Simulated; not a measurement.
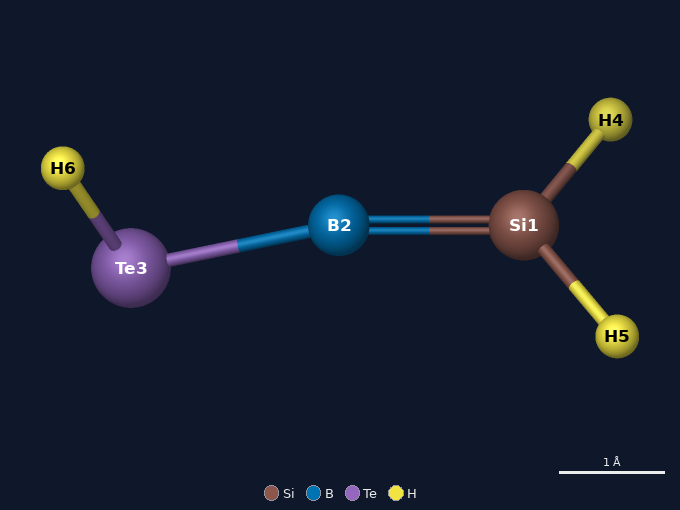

Source: calculation with the program.

Orthographic view with a scale bar. Geometry: atoms displaced at random (about 0.05 Å) from a stationary point of GFN2-xTB.

Reconstruct the coordinates (Å) as seen: x to the right, y up, z towards the viewer, origin at the mean of the atomic positions.

```xyz
6
BH3SiTe
Si   1.37  -0.01  -0.08
B   -0.40  -0.01   0.01
Te  -2.39  -0.42  -0.48
H    2.20   1.00  -0.78
H    2.26  -1.08   0.63
H   -3.04   0.53   0.70
```

The CCSD(T)/def2-TZVPP run behind this (6 atoms in its input) took 72 s of wall time on 4 threads (processor not recorded). The program was a development build.
